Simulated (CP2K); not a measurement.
# BNH6 (SMILES [BH3-][NH3+]) at HF/def2-TZVP

Aim: the energy change on altering one bond length of BNH6 at HF/def2-TZVP, from 2 runs. 

The calculation is run with CP2K 2026.2.

1 further run of the same task is left out (set aside as unsound or not needed).

## Step 1: The system as given

The species is BNH6 (8 atoms), meant as a singlet with charge 0. As SMILES, `[BH3-][NH3+]`. Geometry: relaxed at PBE0-D4/def2-TZVP.

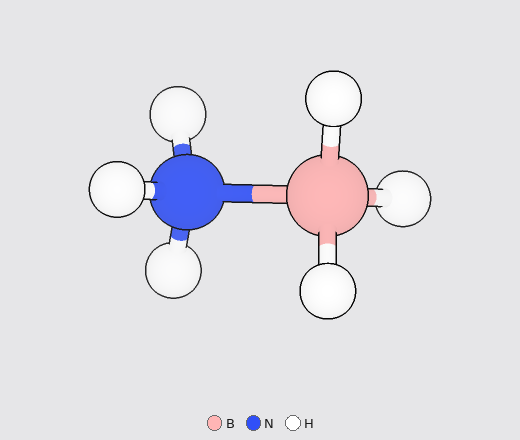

Viewed from a chosen angle; boron pink, nitrogen blue, hydrogen white.

## Step 2: A single-point energy at HF/def2-TZVP

File qs.inp:

```
&GLOBAL
 PROJECT qs
 RUN_TYPE ENERGY
 PRINT_LEVEL MEDIUM
&END
&FORCE_EVAL
 METHOD QS
 &DFT
  BASIS_SET_FILE_NAME ./def2_tzvp.basis
  POTENTIAL_FILE_NAME POTENTIAL
  CHARGE 0
  MULTIPLICITY 1
  &QS
   METHOD GAPW
   EPS_DEFAULT 1.0E-10
  &END
  &MGRID
   CUTOFF 280
   REL_CUTOFF 50
   NGRIDS 4
  &END
  &POISSON
   PERIODIC NONE
   POISSON_SOLVER MULTIPOLE
  &END
  &SCF
   SCF_GUESS ATOMIC
   EPS_SCF 1.0E-07
   MAX_SCF 80
   ADDED_MOS 3
   &DIAGONALIZATION
    ALGORITHM STANDARD
   &END
   &MIXING
    METHOD DIRECT_P_MIXING
    ALPHA 0.4
   &END
  &END
  &XC
   &XC_FUNCTIONAL NONE
   &END
   &HF
    FRACTION 1
    &SCREENING
     EPS_SCHWARZ 1.0E-10
     SCREEN_ON_INITIAL_P F
    &END
    &INTERACTION_POTENTIAL
     POTENTIAL_TYPE COULOMB
    &END
    &MEMORY
     MAX_MEMORY 1050
    &END
   &END
  &END
  &PRINT
   &MOMENTS
    PERIODIC F
    REFERENCE COM
    MAX_MOMENT 1
   &END
   &MO ON
    ENERGIES T
    OCCUPATION_NUMBERS T
    NDIGITS 6
    &EACH
     QS_SCF 0
    &END
    ADD_LAST NUMERIC
   &END
   &LOWDIN ON
   &END
   &HIRSHFELD OFF
   &END
  &END
 &END
 &SUBSYS
  &CELL
   ABC [angstrom] 9.5 9.1 9.9
   PERIODIC NONE
  &END
  &COORD
   B     -0.191300     0.250800    -0.775400
   N      0.206500    -0.255100     0.731700
   H     -0.078200    -0.728400    -1.481000
   H     -1.332600     0.649700    -0.687200
   H      0.604400     1.126600    -1.038400
   H      0.140800     0.507000     1.398700
   H      1.156600    -0.611300     0.755300
   H     -0.414000    -0.996500     1.040500
  &END
  &TOPOLOGY
   &CENTER_COORDINATES
   &END
  &END
  &KIND B
   BASIS_SET def2-TZVP
   POTENTIAL ALL
   LEBEDEV_GRID 194
   RADIAL_GRID 100
  &END
  &KIND N
   BASIS_SET def2-TZVP
   POTENTIAL ALL
   LEBEDEV_GRID 194
   RADIAL_GRID 100
  &END
  &KIND H
   BASIS_SET def2-TZVP
   POTENTIAL ALL
   LEBEDEV_GRID 194
   RADIAL_GRID 100
  &END
 &END
&END
```

Command:

```sh
OMP_NUM_THREADS=1 cp2k.psmp -i qs.inp > qs.out 2>&1
```

The log of the run:

```text
CP2K| version string:                                       CP2K version 2026.2
[...]
 GLOBAL| Method name                                                        CP2K
[...]
 GLOBAL| Run type                                                         ENERGY
[...]
 DFT| Spin restricted Kohn-Sham (RKS) calculation                            RKS
 DFT| Multiplicity                                                             1
[...]
 DFT| Charge                                                                   0
[...]
 QS| Method:                                                                GAPW
[...]
 QS| Density cutoff [a.u.]:                                                140.0
[...]
 QS| Relative density cutoff [a.u.]:                                        25.0
[...]
                             - Atoms:                                          8
[...]
                             - Spherical basis functions:                     98
[...]
 Number of electrons:                                                         18
[...]
     1 P_Mix/Diag. 0.40E+00    3.8     0.34082115       -83.1815164729 -8.32E+01
[...]
    14 DIIS/Diag.  0.16E-06    0.5     0.00000009       -82.6522390408 -3.11E-12
  *** SCF run converged in    14 steps ***
[...]
  Overlap energy of the core charge distribution:               0.00001125860022
  Self energy of the core charge distribution:                -72.51475830520786
  Core Hamiltonian energy:                                    -10.76501496886286
  Hartree energy:                                              27.54442715143708
  Exchange-correlation energy:                                  0.00000000000000
  Hartree-Fock Exchange energy:                               -12.64300111300168
[...]
                     Mulliken Population Analysis
 #  Atom  Element  Kind  Atomic population                           Net charge
       1     B        1          5.213081                             -0.213081
       2     N        2          7.443819                             -0.443819
       3     H        3          1.066657                             -0.066657
       4     H        3          1.066542                             -0.066542
       5     H        3          1.065989                             -0.065989
       6     H        3          0.714359                              0.285641
       7     H        3          0.714776                              0.285224
       8     H        3          0.714777                              0.285223
 # Total charge                             18.000000                  0.000000
[...]
  Dipole moment [Debye]
    X=  0.1342287E+01 Y= -0.1709541E+01 Z=  0.5080045E+01  Total=      5.5254974
 ENERGY| Total FORCE_EVAL ( QS ) energy [hartree]            -82.652239040757124
[...]
```

Wall time 12 s (1 thread of Intel Xeon 6975P-C (Granite Rapids), shared host); peak memory 0.56 GiB.

## Step 3: The distorted shape

File molecule.xyz:

```xyz
8

B     -0.247846     0.740367    -0.422624
N      0.149954     0.234467     1.084476
H     -0.078200    -0.728400    -1.481000
H     -1.389146     1.139267    -0.334424
H      0.547854     1.616167    -0.685624
H      0.084254     0.996567     1.751476
H      1.100054    -0.121733     1.108076
H     -0.470546    -0.506933     1.393276
```

File qs.inp:

```
&GLOBAL
 PROJECT_NAME qs
 RUN_TYPE ENERGY
 PRINT_LEVEL MEDIUM
&END GLOBAL

&FORCE_EVAL
 METHOD QUICKSTEP
 &DFT
  BASIS_SET_FILE_NAME ./def2_tzvp.basis
  POTENTIAL_FILE_NAME POTENTIAL
  CHARGE 0
  MULTIPLICITY 1
  &QS
   METHOD GAPW
   EPS_DEFAULT 1.0E-10
  &END QS
  &MGRID
   CUTOFF 280
   REL_CUTOFF 50
   NGRIDS 4
  &END MGRID
  &POISSON
   PERIODIC NONE
   POISSON_SOLVER MULTIPOLE
  &END POISSON
  &SCF
   SCF_GUESS ATOMIC
   EPS_SCF 1.0E-07
   MAX_SCF 150
   ADDED_MOS 5
   &DIAGONALIZATION
    ALGORITHM STANDARD
   &END DIAGONALIZATION
   &MIXING
    METHOD DIRECT_P_MIXING
    ALPHA 0.4
   &END MIXING
  &END SCF
  &XC
   &XC_FUNCTIONAL NONE
   &END XC_FUNCTIONAL
   &HF
    FRACTION 1
    &SCREENING
     EPS_SCHWARZ 1.0E-10
     SCREEN_ON_INITIAL_P F
    &END SCREENING
    &INTERACTION_POTENTIAL
     POTENTIAL_TYPE COULOMB
    &END INTERACTION_POTENTIAL
    &MEMORY
     MAX_MEMORY 1050
    &END MEMORY
   &END HF
  &END XC
  &PRINT
   &MOMENTS
    PERIODIC F
    REFERENCE COM
    MAX_MOMENT 1
   &END MOMENTS
   &MO ON
    ENERGIES T
    OCCUPATION_NUMBERS T
    NDIGITS 6
    &EACH
     QS_SCF 0
    &END EACH
    ADD_LAST NUMERIC
   &END MO
   &LOWDIN ON
   &END LOWDIN
   &HIRSHFELD OFF
   &END HIRSHFELD
  &END PRINT
 &END DFT
 &SUBSYS
  &CELL
   ABC [angstrom] 9.5 9.3 10.2
   PERIODIC NONE
  &END CELL
  &TOPOLOGY
   COORD_FILE_NAME molecule.xyz
   COORD_FILE_FORMAT XYZ
   &CENTER_COORDINATES
   &END CENTER_COORDINATES
  &END TOPOLOGY
  &KIND B
   BASIS_SET def2-TZVP
   POTENTIAL ALL
   LEBEDEV_GRID 194
   RADIAL_GRID 100
  &END KIND
  &KIND N
   BASIS_SET def2-TZVP
   POTENTIAL ALL
   LEBEDEV_GRID 194
   RADIAL_GRID 100
  &END KIND
  &KIND H
   BASIS_SET def2-TZVP
   POTENTIAL ALL
   LEBEDEV_GRID 194
   RADIAL_GRID 100
  &END KIND
 &END SUBSYS
&END FORCE_EVAL
```

Command:

```sh
OMP_NUM_THREADS=1 cp2k.psmp -i qs.inp > qs.out 2>&1
```

The log of the run:

```text
CP2K| version string:                                       CP2K version 2026.2
[...]
 GLOBAL| Method name                                                        CP2K
[...]
 GLOBAL| Run type                                                         ENERGY
[...]
 DFT| Spin restricted Kohn-Sham (RKS) calculation                            RKS
 DFT| Multiplicity                                                             1
[...]
 DFT| Charge                                                                   0
[...]
 QS| Method:                                                                GAPW
[...]
 QS| Density cutoff [a.u.]:                                                140.0
[...]
 QS| Relative density cutoff [a.u.]:                                        25.0
[...]
                             - Atoms:                                          8
[...]
                             - Spherical basis functions:                     98
[...]
 Number of electrons:                                                         18
[...]
     1 P_Mix/Diag. 0.40E+00    3.8     0.31033167       -82.9545546203 -8.30E+01
[...]
    15 DIIS/Diag.  0.93E-07    0.4     0.00000006       -82.5901589198  3.84E-13
  *** SCF run converged in    15 steps ***
[...]
  Overlap energy of the core charge distribution:               0.00000769744627
  Self energy of the core charge distribution:                -72.51475830520786
  Core Hamiltonian energy:                                    -11.04207340308918
  Hartree energy:                                              27.79425182266519
  Exchange-correlation energy:                                  0.00000000000000
  Hartree-Fock Exchange energy:                               -12.51609266984211
[...]
                     Mulliken Population Analysis
 #  Atom  Element  Kind  Atomic population                           Net charge
       1     B        1          5.197157                             -0.197157
       2     N        2          7.425419                             -0.425419
       3     H        3          1.192922                             -0.192922
       4     H        3          1.033054                             -0.033054
       5     H        3          1.031865                             -0.031865
       6     H        3          0.712966                              0.287034
       7     H        3          0.703127                              0.296873
       8     H        3          0.703490                              0.296510
 # Total charge                             18.000000                 -0.000000
[...]
  Dipole moment [Debye]
    X=  0.1193406E+01 Y= -0.2155967E+00 Z=  0.6293842E+01  Total=      6.4096132
 ENERGY| Total FORCE_EVAL ( QS ) energy [hartree]            -82.590158919836966
[...]
```

Run time: 12 s. Hardware: 1 thread of Intel Xeon 6975P-C (Granite Rapids), shared host; peak memory 0.58 GiB.

## Step 4: Results

Level: HF/def2-TZVP.

```
                                                         quantity         value
                                        first shape: total energy  -82.65224 Eh
                                       first shape: dipole moment        5.53 D
                                         first shape: HOMO energy     -11.22 eV
                                         first shape: LUMO energy       2.57 eV
                                       first shape: HOMO–LUMO gap      13.79 eV
                                    distorted shape: total energy  -82.59016 Eh
                                   distorted shape: dipole moment        6.41 D
                                     distorted shape: HOMO energy      -9.14 eV
                                     distorted shape: LUMO energy       2.37 eV
                                   distorted shape: HOMO–LUMO gap      11.51 eV
energy change with the B1–H3 bond stretched from 1.212 to 1.818 Å      1.689 eV
```

In words: With the B1–H3 bond stretched from 1.212 to 1.818 Å the energy rises by 1.69 eV (163 kJ/mol). The first shape isn't relaxed at this level, so the change isn't measured from a minimum.
